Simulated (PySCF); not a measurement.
**Si2P2H5F: NMR shielding calculation**

The run: NMR shielding calculation of Si2P2H5F. Method and program: GIAO KT3/MINI NMR shielding, non-relativistic, gas phase (PySCF 2.14.0).

The run did not end well. The geometry comes from this level: GFN2-xTB, altered.

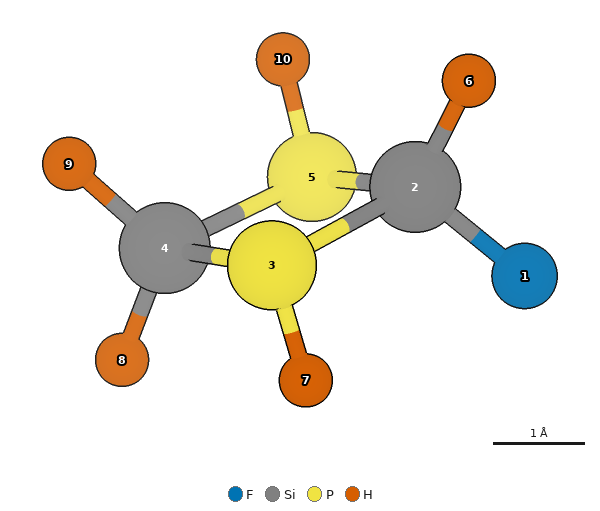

*The structure as given in the input (ball-and-stick view, seen at a tilt; atoms are numbered from 1 in the order of the input).*

Bond lengths as drawn: F–Si 1.57 Å, H–P 1.34 Å, H–Si 1.41 to 1.42 Å and P–Si 2.19 to 2.21 Å.

Input:
```
{"job": {"kind": "nmr", "xc": "KT3", "basis": "MINI", "pop": true, "scf": {"level_shift": 2.0, "max_cycle": 51}}, "charge": 0, "multiplicity": 1}
F     -0.590134    -2.474535    -0.634820
Si    -0.163853    -1.359046     0.377610
P     -1.581288     0.323040     0.399464
Si     0.178623     1.438157    -0.323595
P      1.564763    -0.279154    -0.424241
H     -0.041012    -2.041496     1.604471
H     -2.066311     0.060630    -0.824114
H      0.019781     2.005417    -1.613368
H      0.556536     2.406813     0.641259
H      2.131514    -0.075313     0.775481
```

The first line tells a small driver script what to run in PySCF; the rest is the geometry in Å.

Run as:
```bash
OMP_NUM_THREADS=1 python <driver script> task.json out
```

Log:
```
final grid: 86168 points
cycle   1  E = -1367.6805263129  dE =  3.124e-01  |g| = 6.052e-01  |ddm| = 4.729e+00
cycle   2  E = -1367.7871459298  dE = -1.066e-01  |g| = 3.899e-01  |ddm| = 5.916e-01
cycle   3  E = -1367.8345451341  dE = -4.740e-02  |g| = 2.941e-01  |ddm| = 3.798e-01
cycle   4  E = -1367.8564816354  dE = -2.194e-02  |g| = 2.410e-01  |ddm| = 2.330e-01
cycle   5  E = -1367.8712145650  dE = -1.473e-02  |g| = 1.967e-01  |ddm| = 1.924e-01
cycle   6  E = -1367.8799933682  dE = -8.779e-03  |g| = 1.653e-01  |ddm| = 1.447e-01
cycle   7  E = -1367.8860850264  dE = -6.092e-03  |g| = 1.387e-01  |ddm| = 1.190e-01
cycle   8  E = -1367.8902267443  dE = -4.142e-03  |g| = 1.171e-01  |ddm| = 9.778e-02
cycle   9  E = -1367.8931460027  dE = -2.919e-03  |g| = 9.892e-02  |ddm| = 8.138e-02
cycle  10  E = -1367.8951901169  dE = -2.044e-03  |g| = 8.374e-02  |ddm| = 6.754e-02
cycle  11  E = -1367.8966432035  dE = -1.453e-03  |g| = 7.107e-02  |ddm| = 5.656e-02
cycle  12  E = -1367.8976717888  dE = -1.029e-03  |g| = 6.056e-02  |ddm| = 4.744e-02
cycle  13  E = -1367.8984175200  dE = -7.457e-04  |g| = 5.175e-02  |ddm| = 4.021e-02
cycle  14  E = -1367.8989579364  dE = -5.404e-04  |g| = 4.442e-02  |ddm| = 3.412e-02
cycle  15  E = -1367.8993562233  dE = -3.983e-04  |g| = 3.817e-02  |ddm| = 2.907e-02
cycle  16  E = -1367.8996491215  dE = -2.929e-04  |g| = 3.295e-02  |ddm| = 2.492e-02
cycle  17  E = -1367.8998708994  dE = -2.218e-04  |g| = 2.847e-02  |ddm| = 2.178e-02
cycle  18  E = -1367.9000347512  dE = -1.639e-04  |g| = 2.472e-02  |ddm| = 1.863e-02
cycle  19  E = -1367.9001595939  dE = -1.248e-04  |g| = 2.148e-02  |ddm| = 1.623e-02
cycle  20  E = -1367.9002539626  dE = -9.437e-05  |g| = 1.873e-02  |ddm| = 1.416e-02
cycle  21  E = -1367.9003266556  dE = -7.269e-05  |g| = 1.636e-02  |ddm| = 1.243e-02
cycle  22  E = -1367.9003824713  dE = -5.582e-05  |g| = 1.434e-02  |ddm| = 1.092e-02
cycle  23  E = -1367.9004255920  dE = -4.312e-05  |g| = 1.259e-02  |ddm| = 9.585e-03
cycle  24  E = -1367.9004591229  dE = -3.353e-05  |g| = 1.108e-02  |ddm| = 8.485e-03
cycle  25  E = -1367.9004852655  dE = -2.614e-05  |g| = 9.780e-03  |ddm| = 7.504e-03
cycle  26  E = -1367.9005058153  dE = -2.055e-05  |g| = 8.651e-03  |ddm| = 6.669e-03
cycle  27  E = -1367.9005220117  dE = -1.620e-05  |g| = 7.668e-03  |ddm| = 5.928e-03
cycle  28  E = -1367.9005348525  dE = -1.284e-05  |g| = 6.816e-03  |ddm| = 5.312e-03
cycle  29  E = -1367.9005450673  dE = -1.021e-05  |g| = 6.069e-03  |ddm| = 4.733e-03
cycle  30  E = -1367.9005532043  dE = -8.137e-06  |g| = 5.417e-03  |ddm| = 4.239e-03
cycle  31  E = -1367.9005597410  dE = -6.537e-06  |g| = 4.844e-03  |ddm| = 3.808e-03
cycle  32  E = -1367.9005650155  dE = -5.275e-06  |g| = 4.340e-03  |ddm| = 3.430e-03
cycle  33  E = -1367.9005692684  dE = -4.253e-06  |g| = 3.896e-03  |ddm| = 3.090e-03
cycle  34  E = -1367.9005727163  dE = -3.448e-06  |g| = 3.505e-03  |ddm| = 2.788e-03
cycle  35  E = -1367.9005755216  dE = -2.805e-06  |g| = 3.158e-03  |ddm| = 2.520e-03
cycle  36  E = -1367.9005778132  dE = -2.292e-06  |g| = 2.850e-03  |ddm| = 2.283e-03
cycle  37  E = -1367.9005796901  dE = -1.877e-06  |g| = 2.576e-03  |ddm| = 2.072e-03
cycle  38  E = -1367.9005812257  dE = -1.536e-06  |g| = 2.333e-03  |ddm| = 1.877e-03
cycle  39  E = -1367.9005824913  dE = -1.266e-06  |g| = 2.115e-03  |ddm| = 1.708e-03
cycle  40  E = -1367.9005835366  dE = -1.045e-06  |g| = 1.920e-03  |ddm| = 1.554e-03
cycle  41  E = -1367.9005844014  dE = -8.648e-07  |g| = 1.745e-03  |ddm| = 1.417e-03
cycle  42  E = -1367.9005851164  dE = -7.150e-07  |g| = 1.588e-03  |ddm| = 1.292e-03
cycle  43  E = -1367.9005857106  dE = -5.942e-07  |g| = 1.447e-03  |ddm| = 1.179e-03
cycle  44  E = -1367.9005862054  dE = -4.948e-07  |g| = 1.319e-03  |ddm| = 1.077e-03
cycle  45  E = -1367.9005866178  dE = -4.124e-07  |g| = 1.204e-03  |ddm| = 9.845e-04
cycle  46  E = -1367.9005869620  dE = -3.442e-07  |g| = 1.100e-03  |ddm| = 9.010e-04
cycle  47  E = -1367.9005872497  dE = -2.876e-07  |g| = 1.005e-03  |ddm| = 8.252e-04
cycle  48  E = -1367.9005874904  dE = -2.407e-07  |g| = 9.197e-04  |ddm| = 7.556e-04
cycle  49  E = -1367.9005876924  dE = -2.020e-07  |g| = 8.418e-04  |ddm| = 6.929e-04
cycle  50  E = -1367.9005878620  dE = -1.697e-07  |g| = 7.707e-04  |ddm| = 6.357e-04
cycle  51  E = -1367.9005880045  dE = -1.425e-07  |g| = 7.062e-04  |ddm| = 5.833e-04
SCF not converged, last energy = -1367.9005880045
```

Outcome:

| quantity | value |
| --- | --- |
| outcome | not converged |
| total energy | −1367.900588 hartree |
| HOMO | −7.49 eV |
| LUMO | 51.33 eV |
| dipole moment | 0.48 D |
| hardware | 1 CPU thread, shared host |
| wall time | 9.8 s |
| peak memory | 0.39 GiB |

Some settings of this run were drawn to be unusual or wrong. The run did not converge. At least one of its steps failed, so the values that rest on that step are not results.

Hardware used: one thread of AMD EPYC 9R14. The machine was shared with other jobs.
